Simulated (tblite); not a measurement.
## Run report: C$_{7}$H$_{13}$NSi, geometry relaxation (part 1 of 3)

C$_{7}$H$_{13}$NSi, computed with GFN2-xTB geometry optimisation, gas phase (tblite 0.8.0).

It belongs to a series of runs on one base structure; here: constitutional isomer.

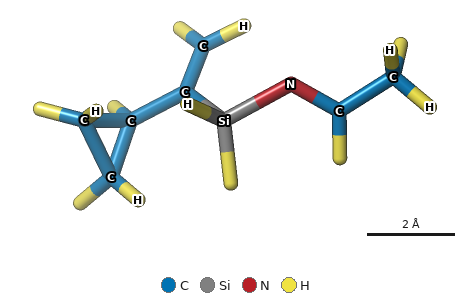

*The starting structure (stick view, seen at a tilt).*

### Input
```
{"job": {"kind": "relax", "xc": "GFN2-xTB", "basis": "xTB"}, "charge": 0, "multiplicity": 1}
C      0.528800    -1.799900     0.926900
C      0.911000    -0.669000     0.324400
Si    -0.241900     0.672800    -0.128500
N     -1.956600     0.233600     0.189700
C     -2.828600     0.229700    -0.733800
C     -4.230000    -0.158400    -0.379200
C      2.365200    -0.501100     0.031900
C      2.868000     0.630700    -0.806300
C      2.983400     0.695700     0.716500
H      1.224300    -2.594700     1.204100
H     -0.550300    -1.888000     1.129100
H      0.025200     1.765300     0.844900
H     -0.056700     1.182600    -1.475800
H     -2.539100     0.508700    -1.753800
H     -4.889500     0.063500    -1.239600
H     -4.634400     0.462100     0.470000
H     -4.281400    -1.199400    -0.010900
H      2.988400    -1.441300     0.125800
H      2.167300     1.351200    -1.263600
H      3.871300     0.475200    -1.287500
H      2.305000     1.488500     1.129500
H      3.960300     0.511700     1.183800
```

The first line tells a small driver script what to run in tblite; the rest is the geometry in Å.

Launched with:
```bash
OMP_NUM_THREADS=1 python <driver script> task.json out
```

### Output
```
step      E/eV     max force
  0    -712.38928    2.377
  1    -712.70897    1.186
  2    -712.82773    0.996
  3    -712.88551    0.656
  4    -712.92658    0.508
  5    -712.95255    0.350
  6    -712.96612    0.307
  7    -712.97426    0.233
  8    -712.97888    0.151
  9    -712.98383    0.146
 10    -712.98815    0.164
 11    -712.99180    0.138
 12    -712.99525    0.139
 13    -712.99902    0.147
 14    -713.00255    0.154
 15    -713.00527    0.113
 16    -713.00747    0.124
 17    -713.00982    0.105
 18    -713.01246    0.120
 19    -713.01486    0.107
 20    -713.01686    0.123
 21    -713.01887    0.114
 22    -713.02105    0.124
 23    -713.02306    0.109
 24    -713.02458    0.095
 25    -713.02582    0.110
 26    -713.02718    0.120
 27    -713.02872    0.130
 28    -713.03012    0.087
 29    -713.03131    0.083
 30    -713.03251    0.086
 31    -713.03392    0.130
 32    -713.03542    0.118
 33    -713.03676    0.080
 34    -713.03800    0.081
 35    -713.03942    0.111
 36    -713.04128    0.147
 37    -713.04330    0.111
 38    -713.04508    0.089
 39    -713.04670    0.095
 40    -713.04850    0.136
 41    -713.05043    0.145
 42    -713.05229    0.095
 43    -713.05410    0.094
 44    -713.05611    0.129
 45    -713.05851    0.168
 46    -713.06099    0.147
 47    -713.06322    0.126
 48    -713.06548    0.142
 49    -713.06814    0.131
 50    -713.07097    0.136
 51    -713.07336    0.120
 52    -713.07515    0.081
 53    -713.07640    0.127
 54    -713.07784    0.147
 55    -713.07952    0.099
 56    -713.08339    0.094
 57    -713.08475    0.098
 58    -713.08677    0.076
 59    -713.08791    0.072
 60    -713.08898    0.077
 61    -713.08981    0.078
 62    -713.09053    0.055
 63    -713.09127    0.057
 64    -713.09215    0.091
 65    -713.09303    0.093
 66    -713.09406    0.073
 67    -713.09509    0.080
 68    -713.09627    0.087
 69    -713.09750    0.114
 70    -713.09871    0.095
 71    -713.09975    0.061
 72    -713.10055    0.062
 73    -713.10123    0.099
 74    -713.10195    0.108
 75    -713.10293    0.084
 76    -713.10441    0.087
 77    -713.10557    0.106
 78    -713.10680    0.077
 79    -713.10778    0.057
 80    -713.10861    0.062
 81    -713.10919    0.075
 82    -713.10973    0.059
 83    -713.11034    0.055
 84    -713.11105    0.065
 85    -713.11184    0.101
 86    -713.11264    0.096
 87    -713.11364    0.090
 88    -713.11455    0.086
 89    -713.11563    0.068
 90    -713.11644    0.055
 91    -713.11697    0.043
 92    -713.11743    0.044
 93    -713.11806    0.082
 94    -713.11884    0.089
 95    -713.11952    0.068
 96    -713.11989    0.100
 97    -713.12057    0.072
 98    -713.12129    0.063
 99    -713.12196    0.067
100    -713.12250    0.058
101    -713.12283    0.038
102    -713.12307    0.027
103    -713.12329    0.031
104    -713.12349    0.036
105    -713.12363    0.036
106    -713.12378    0.034
107    -713.12397    0.030
108    -713.12419    0.046
109    -713.12441    0.057
110    -713.12461    0.047
111    -713.12483    0.033
112    -713.12513    0.042
113    -713.12546    0.040
114    -713.12576    0.050
115    -713.12603    0.042
116    -713.12630    0.043
117    -713.12660    0.041
118    -713.12688    0.032
119    -713.12712    0.033
120    -713.12739    0.037
121    -713.12776    0.043
122    -713.12822    0.044
123    -713.12869    0.043
124    -713.12909    0.048
125    -713.12944    0.044
126    -713.12978    0.098
127    -713.13020    0.067
128    -713.13080    0.042
129    -713.13103    0.029
130    -713.13121    0.032
131    -713.13135    0.029
132    -713.13153    0.029
133    -713.13174    0.039
134    -713.13190    0.029
135    -713.13202    0.022
136    -713.13213    0.026
137    -713.13226    0.035
138    -713.13240    0.026
139    -713.13255    0.022
140    -713.13269    0.024
141    -713.13279    0.023
142    -713.13287    0.020
143    -713.13296    0.014
144    -713.13304    0.019
145    -713.13314    0.020
146    -713.13322    0.017
147    -713.13329    0.019
148    -713.13336    0.016
149    -713.13342    0.016
150    -713.13347    0.012
151    -713.13349    0.013
152    -713.13351    0.010
153    -713.13354    0.010
154    -713.13357    0.014
155    -713.13361    0.015
156    -713.13364    0.013
157    -713.13367    0.012
158    -713.13369    0.011
159    -713.13371    0.012
160    -713.13373    0.012
161    -713.13376    0.011
162    -713.13378    0.012
163    -713.13381    0.012
164    -713.13384    0.011
165    -713.13386    0.011
166    -713.13388    0.011
167    -713.13390    0.011
168    -713.13392    0.010
```

### Trajectory as extended XYZ (Å, eV, eV/Å), 22 of the 169 frames kept, from step=0 to step=168
```
22
Properties=species:S:1:pos:R:3:forces:R:3 step=0 energy=-712.38928
C     0.5288   -1.7999    0.9269   -0.8190   0.3720  -0.1390
C     0.9110   -0.6690    0.3244    1.4090  -1.9120  -0.0960
Si   -0.2419    0.6728   -0.1285   -1.9750   0.9750   0.8320
N    -1.9566    0.2336    0.1897    1.1400   0.2770  -1.0890
C    -2.8286    0.2297   -0.7338    0.6720  -0.1450   1.4810
C    -4.2300   -0.1584   -0.3792   -0.7890   0.7720   0.0590
C     2.3652   -0.5011    0.0319   -0.2010  -0.3040   0.7400
C     2.8680    0.6307   -0.8063    1.4880   0.1020   0.3800
C     2.9834    0.6957    0.7165   -0.2830   0.8500  -0.5240
H     1.2243   -2.5947    1.2041   -0.4530   0.3060  -0.0700
H    -0.5503   -1.8880    1.1291    0.8190  -0.3800   0.1230
H     0.0252    1.7653    0.8449   -0.2580  -0.0720  -0.2340
H    -0.0567    1.1826   -1.4758   -0.0500   0.0150  -0.3760
H    -2.5391    0.5087   -1.7538   -0.5770  -0.1230  -0.0500
H    -4.8895    0.0635   -1.2396    0.2200  -0.6150   0.4310
H    -4.6344    0.4621    0.4700    0.6730  -0.4580  -0.6790
H    -4.2814   -1.1994   -0.0109    0.0140   0.5110  -0.5490
H     2.9884   -1.4413    0.1258   -0.8060   1.0650  -0.3630
H     2.1673    1.3512   -1.2636    0.7860  -0.7860   0.1860
H     3.8713    0.4752   -1.2875   -1.3670   0.2150   0.0240
H     2.3050    1.4885    1.1295    0.9890  -1.2040   0.0950
H     3.9603    0.5117    1.1838   -0.6300   0.5400  -0.1830
22
Properties=species:S:1:pos:R:3:forces:R:3 step=8 energy=-712.97888
C     0.5016   -1.8045    0.9046    0.0160   0.0110  -0.0210
C     0.9167   -0.7036    0.2844    0.0030   0.0500   0.1040
Si   -0.2599    0.7143   -0.1059    0.0460   0.0180   0.0260
N    -1.8944    0.2345    0.1651   -0.1160   0.0140  -0.0950
C    -2.8136    0.2300   -0.6886   -0.0590  -0.0230  -0.0660
C    -4.2281   -0.1276   -0.3719    0.0340  -0.0680   0.0230
C     2.3606   -0.4810    0.0629    0.0450  -0.0100   0.0630
C     2.9197    0.6282   -0.7799   -0.0250   0.0780   0.0360
C     3.0015    0.7220    0.7104    0.0870   0.0290  -0.0320
H     1.1784   -2.5906    1.2089    0.0160  -0.0040  -0.0470
H    -0.5345   -1.9504    1.1524   -0.0510  -0.0300  -0.0660
H    -0.0261    1.8021    0.8488   -0.1210   0.0660  -0.0320
H    -0.0701    1.1769   -1.4890    0.0090   0.0440  -0.0610
H    -2.6362    0.4872   -1.7434    0.0080   0.0170   0.0150
H    -4.8777    0.0107   -1.2334    0.0560   0.0680   0.0460
H    -4.5848    0.4714    0.4629   -0.0030  -0.0130   0.0160
H    -4.2796   -1.1718   -0.0703    0.0160  -0.0380   0.0690
H     2.9518   -1.3891    0.0981    0.0220  -0.0700   0.0090
H     2.2270    1.2888   -1.2759    0.0580  -0.0180  -0.0120
H     3.8282    0.4552   -1.3436   -0.0870  -0.0820   0.0870
H     2.3510    1.4309    1.2033    0.1020  -0.0870  -0.0080
H     3.9581    0.5857    1.1975   -0.0550   0.0470  -0.0530
22
Properties=species:S:1:pos:R:3:forces:R:3 step=16 energy=-713.00747
C     0.4951   -1.8003    0.8939   -0.0290  -0.0120  -0.0540
C     0.9176   -0.6742    0.3272   -0.0070  -0.0010  -0.0270
Si   -0.2587    0.7366   -0.1104   -0.0030   0.0030   0.0220
N    -1.8896    0.2374    0.1319   -0.0590  -0.0630  -0.0110
C    -2.8185    0.2241   -0.7079   -0.0510  -0.0040  -0.0160
C    -4.2220   -0.1436   -0.3594   -0.0160   0.0050   0.0190
C     2.3642   -0.4768    0.1011    0.0280   0.0130  -0.0220
C     2.9150    0.6154   -0.7670    0.0770   0.0920   0.0320
C     3.0325    0.7242    0.7188    0.0130   0.0270  -0.0070
H     1.1743   -2.5941    1.1718    0.0010   0.0000  -0.0140
H    -0.5454   -1.9727    1.1007   -0.0630   0.0090  -0.0010
H    -0.1194    1.8569    0.8229    0.0070   0.0510   0.0060
H    -0.0608    1.1935   -1.4962    0.0590   0.0120  -0.0370
H    -2.6639    0.4942   -1.7638    0.0130  -0.0120   0.0300
H    -4.8790    0.0165   -1.2097   -0.0330  -0.0570   0.0320
H    -4.5670    0.4537    0.4813    0.0280   0.0340   0.0390
H    -4.2742   -1.1851   -0.0455    0.0300  -0.0070  -0.0520
H     2.9428   -1.3942    0.1052   -0.0150  -0.0630   0.0790
H     2.2456    1.2831   -1.2825   -0.0170  -0.0260   0.0390
H     3.8136    0.3961   -1.3248    0.0170  -0.0150  -0.0140
H     2.3835    1.4172    1.2312    0.0640   0.0570  -0.0230
H     4.0040    0.6117    1.1789   -0.0440  -0.0420  -0.0210
22
Properties=species:S:1:pos:R:3:forces:R:3 step=24 energy=-713.02458
C     0.4722   -1.7911    0.8487   -0.0220  -0.0040   0.0360
C     0.9100   -0.6458    0.3330   -0.0130  -0.0320   0.0270
Si   -0.2713    0.7570   -0.1155    0.0170   0.0290   0.0160
N    -1.8926    0.2139    0.1018    0.0090   0.0410  -0.0010
C    -2.8343    0.2139   -0.7240    0.0220   0.0140   0.0070
C    -4.2277   -0.1591   -0.3409    0.0280  -0.0110  -0.0070
C     2.3633   -0.4660    0.1348    0.0040   0.0210  -0.0160
C     2.9341    0.5993   -0.7549    0.0610   0.0680   0.0270
C     3.0631    0.7317    0.7257   -0.0070  -0.0070   0.0370
H     1.1478   -2.5909    1.1191   -0.0060  -0.0150  -0.0220
H    -0.5702   -1.9698    1.0420   -0.0530   0.0280  -0.0380
H    -0.1852    1.9111    0.7899    0.0260  -0.0580  -0.0010
H    -0.0131    1.2063   -1.4945   -0.0150   0.0170  -0.0510
H    -2.6871    0.4957   -1.7759   -0.0570  -0.0050  -0.0190
H    -4.9218   -0.0071   -1.1630    0.0230   0.0000   0.0090
H    -4.5374    0.4400    0.5142   -0.0040  -0.0710   0.0060
H    -4.2514   -1.2058   -0.0418   -0.0300   0.0130   0.0360
H     2.9186   -1.3990    0.1732    0.0100   0.0190   0.0200
H     2.2606    1.2684   -1.2617    0.0110  -0.0090  -0.0280
H     3.8233    0.3644   -1.3197    0.0150  -0.0360  -0.0350
H     2.4546    1.4642    1.2316   -0.0150   0.0250  -0.0200
H     4.0341    0.5882    1.1756   -0.0030  -0.0250   0.0150
22
Properties=species:S:1:pos:R:3:forces:R:3 step=32 energy=-713.03542
C     0.4421   -1.7779    0.8179    0.0020   0.0130  -0.0400
C     0.9047   -0.6279    0.3321   -0.0360  -0.0290  -0.0010
Si   -0.2651    0.7762   -0.1405   -0.0420   0.0890   0.0660
N    -1.8871    0.2360    0.0725    0.0050   0.0010   0.0170
C    -2.8466    0.2112   -0.7312    0.0330   0.0040   0.0320
C    -4.2255   -0.1837   -0.3168    0.0150  -0.0070   0.0010
C     2.3615   -0.4486    0.1610   -0.0070  -0.0250  -0.0110
C     2.9636    0.5898   -0.7434   -0.0010   0.0010   0.0020
C     3.0830    0.7453    0.7353   -0.0330  -0.0610   0.0290
H     1.0987   -2.5989    1.0761   -0.0260   0.0380   0.0150
H    -0.6104   -1.9432    0.9771    0.0290   0.0220  -0.0320
H    -0.1867    1.9153    0.7875    0.0290  -0.0560  -0.0580
H     0.0054    1.2234   -1.5184    0.0010   0.0210  -0.0200
H    -2.7368    0.4905   -1.7886   -0.0060  -0.0140  -0.0120
H    -4.9306   -0.0268   -1.1284   -0.0310   0.0030   0.0530
H    -4.5221    0.3959    0.5560   -0.0130  -0.0170  -0.0270
H    -4.2451   -1.2327   -0.0252    0.0330  -0.0030  -0.0140
H     2.9128   -1.3818    0.2314    0.0060  -0.0220  -0.0050
H     2.2994    1.2604   -1.2599   -0.0070   0.0270  -0.0250
H     3.8381    0.3263   -1.3189    0.0430  -0.0420   0.0400
H     2.4994    1.5136    1.2174   -0.0200  -0.0140  -0.0110
H     4.0370    0.5569    1.2045    0.0250   0.0710   0.0000
22
Properties=species:S:1:pos:R:3:forces:R:3 step=40 energy=-713.04850
C     0.3898   -1.7488    0.7463    0.0110   0.0170   0.0170
C     0.8919   -0.5995    0.3006   -0.0300  -0.0320   0.0280
Si   -0.2611    0.8163   -0.1788   -0.0400   0.0960   0.0870
N    -1.8836    0.2801    0.0514    0.0070   0.0260  -0.0290
C    -2.8608    0.2117   -0.7283    0.0150   0.0100   0.0240
C    -4.2169   -0.2230   -0.2762   -0.0140   0.0060   0.0280
C     2.3568   -0.4410    0.1877    0.0030  -0.0030   0.0380
C     3.0057    0.5632   -0.7225    0.0010  -0.0320  -0.0300
C     3.0920    0.7500    0.7536   -0.0290   0.0020  -0.0040
H     1.0181   -2.5807    1.0355   -0.0220   0.0130  -0.0120
H    -0.6728   -1.8904    0.8545    0.0430  -0.0160  -0.0240
H    -0.1454    1.9297    0.7760   -0.0240  -0.0270  -0.0890
H     0.0206    1.2696   -1.5519   -0.0010   0.0230  -0.0120
H    -2.7935    0.4646   -1.7954    0.0570   0.0070  -0.0220
H    -4.9651   -0.0603   -1.0471    0.0350  -0.0130  -0.0290
H    -4.5047    0.3229    0.6190    0.0450  -0.0260   0.0630
H    -4.1944   -1.2818   -0.0221    0.0010   0.0010   0.0070
H     2.8914   -1.3815    0.2914   -0.0140  -0.0200  -0.0090
H     2.3792    1.2456   -1.2703   -0.0220  -0.0230  -0.0570
H     3.8843    0.2446   -1.2603    0.0780   0.0340  -0.0300
H     2.5181    1.5492    1.1923   -0.0750   0.0010   0.0270
H     4.0399    0.5790    1.2421   -0.0240  -0.0420   0.0270
22
Properties=species:S:1:pos:R:3:forces:R:3 step=48 energy=-713.06548
C     0.3312   -1.7079    0.6649   -0.0250  -0.0290   0.0180
C     0.8704   -0.5597    0.2614   -0.0110  -0.1160  -0.0810
Si   -0.2569    0.8827   -0.2162    0.0490   0.0520   0.0680
N    -1.8781    0.3598    0.0420    0.0420   0.0250  -0.0280
C    -2.8629    0.2206   -0.7180    0.0420  -0.0270   0.0520
C    -4.1845   -0.2659   -0.2173   -0.0100  -0.0350   0.0060
C     2.3441   -0.4431    0.2030   -0.0040   0.0030   0.0400
C     3.0586    0.5206   -0.7070   -0.0470  -0.0330  -0.0100
C     3.0647    0.7537    0.7663   -0.0030   0.0400  -0.0010
H     0.9217   -2.5552    0.9856    0.0460   0.0170  -0.0680
H    -0.7356   -1.8451    0.7032   -0.0190   0.0370   0.0430
H    -0.1087    1.9953    0.7292   -0.0400   0.0040  -0.0280
H     0.0332    1.3445   -1.5831    0.0060  -0.0020  -0.0480
H    -2.8162    0.4266   -1.7975   -0.0080  -0.0110   0.0200
H    -4.9730   -0.1018   -0.9461    0.0070   0.0730   0.0010
H    -4.4396    0.2116    0.7264    0.0470   0.0230  -0.0230
H    -4.1222   -1.3361   -0.0243    0.0430  -0.0410  -0.0080
H     2.8449   -1.3949    0.3618   -0.0050   0.0160  -0.0110
H     2.4678    1.1723   -1.3284   -0.0390   0.0340   0.0210
H     3.9737    0.1942   -1.1803   -0.0180  -0.0460   0.0300
H     2.4744    1.5621    1.1633   -0.0660   0.0440  -0.0170
H     3.9826    0.5850    1.3086    0.0140  -0.0270   0.0210
22
Properties=species:S:1:pos:R:3:forces:R:3 step=56 energy=-713.08339
C     0.2729   -1.6850    0.5847   -0.0090   0.0040   0.0200
C     0.8401   -0.5402    0.2111    0.0320  -0.0750   0.0300
Si   -0.2352    0.9465   -0.2546    0.0220   0.0160   0.0860
N    -1.8483    0.4319    0.0342   -0.0390  -0.0350  -0.0140
C    -2.8372    0.2154   -0.6994    0.0330   0.0120   0.0360
C    -4.1272   -0.3078   -0.1598   -0.0210   0.0040   0.0000
C     2.3149   -0.4491    0.2169    0.0050   0.0220   0.0020
C     3.0815    0.4800   -0.6849   -0.0470  -0.0230  -0.0240
C     3.0122    0.7612    0.7791    0.0420   0.0230  -0.0240
H     0.8596   -2.5421    0.8880   -0.0440  -0.0010  -0.0390
H    -0.7971   -1.7997    0.6203    0.0250  -0.0120  -0.0030
H    -0.1041    2.0714    0.6772    0.0270  -0.0130  -0.0070
H     0.0560    1.3995   -1.6214    0.0330   0.0010  -0.0880
H    -2.8240    0.3807   -1.7856    0.0320  -0.0210  -0.0260
H    -4.9446   -0.0949   -0.8442   -0.0130  -0.0040   0.0470
H    -4.3353    0.1180    0.8198    0.0440  -0.0370  -0.0260
H    -4.0455   -1.3901   -0.0422   -0.0210   0.0520  -0.0180
H     2.8050   -1.3982    0.4247   -0.0660   0.0340   0.0010
H     2.5236    1.1135   -1.3535   -0.0160   0.0390  -0.0060
H     4.0145    0.1250   -1.1004   -0.0330   0.0060   0.0270
H     2.4092    1.5890    1.1166   -0.0140  -0.0170  -0.0200
H     3.8985    0.5942    1.3710    0.0270   0.0240   0.0480
22
Properties=species:S:1:pos:R:3:forces:R:3 step=64 energy=-713.09215
C     0.2268   -1.6680    0.5253   -0.0010   0.0140  -0.0270
C     0.8157   -0.5197    0.1979    0.0210  -0.0590   0.0120
Si   -0.2220    0.9877   -0.2828    0.0170   0.0050   0.0890
N    -1.8308    0.4767    0.0222   -0.0440   0.0230   0.0180
C    -2.8202    0.2105   -0.6929    0.0200  -0.0120   0.0040
C    -4.0851   -0.3335   -0.1188   -0.0160  -0.0070   0.0080
C     2.2886   -0.4407    0.2388    0.0110  -0.0080   0.0070
C     3.0912    0.4543   -0.6671   -0.0140  -0.0310   0.0100
C     2.9894    0.7743    0.7870   -0.0300   0.0110   0.0010
H     0.7903   -2.5509    0.7966   -0.0120   0.0360   0.0140
H    -0.8448   -1.7666    0.5411    0.0070  -0.0140  -0.0210
H    -0.0765    2.1178    0.6398    0.0100  -0.0080  -0.0160
H     0.0907    1.4206   -1.6544    0.0090  -0.0130  -0.0400
H    -2.8158    0.3334   -1.7835   -0.0120  -0.0160  -0.0610
H    -4.9413   -0.0880   -0.7420    0.0110   0.0390   0.0210
H    -4.2316    0.0352    0.8929    0.0100  -0.0130   0.0050
H    -4.0030   -1.4201   -0.0703   -0.0130   0.0020  -0.0170
H     2.7510   -1.3941    0.4816    0.0290   0.0250  -0.0080
H     2.5660    1.0860   -1.3660    0.0010  -0.0160   0.0280
H     4.0267    0.0679   -1.0452   -0.0070   0.0170  -0.0050
H     2.3761    1.6132    1.0724    0.0010   0.0250   0.0260
H     3.8482    0.6233    1.4248    0.0030   0.0010  -0.0460
22
Properties=species:S:1:pos:R:3:forces:R:3 step=72 energy=-713.10055
C     0.1949   -1.6720    0.4804    0.0210   0.0130   0.0050
C     0.7989   -0.5189    0.2036    0.0200  -0.0010  -0.0020
Si   -0.2122    1.0081   -0.2793    0.0330   0.0010   0.0010
N    -1.8332    0.5361    0.0137    0.0000  -0.0050   0.0030
C    -2.8022    0.2010   -0.7006    0.0160  -0.0050   0.0380
C    -4.0510   -0.3414   -0.0959   -0.0460  -0.0140   0.0330
C     2.2714   -0.4367    0.2685    0.0080   0.0080  -0.0140
C     3.0761    0.4423   -0.6531   -0.0040   0.0110   0.0130
C     2.9628    0.7947    0.7924    0.0070  -0.0220   0.0140
H     0.7436   -2.5643    0.7479    0.0180   0.0100   0.0040
H    -0.8772   -1.7673    0.4624    0.0120   0.0060  -0.0120
H    -0.0362    2.1581    0.6141   -0.0200  -0.0500  -0.0300
H     0.1180    1.3822   -1.6640    0.0010   0.0380  -0.0470
H    -2.7942    0.2602   -1.7981    0.0090  -0.0210   0.0030
H    -4.9328   -0.0228   -0.6445   -0.0080   0.0410  -0.0160
H    -4.1195   -0.0394    0.9449   -0.0170   0.0050   0.0290
H    -4.0110   -1.4308   -0.1284   -0.0060  -0.0080  -0.0490
H     2.7433   -1.3824    0.5252   -0.0300   0.0300   0.0210
H     2.5577    1.0607   -1.3675   -0.0220  -0.0270   0.0040
H     4.0171    0.0534   -1.0156   -0.0170   0.0140   0.0020
H     2.3509    1.6408    1.0627    0.0190  -0.0270  -0.0050
H     3.8245    0.6577    1.4286    0.0070   0.0040   0.0060
```

The GFN2-xTB geometry optimisation behind this (22 atoms in its input) took 4.2 s on one thread of Intel Xeon at 2.5 GHz, with a peak memory of 0.18 GiB. The host was shared with other jobs.
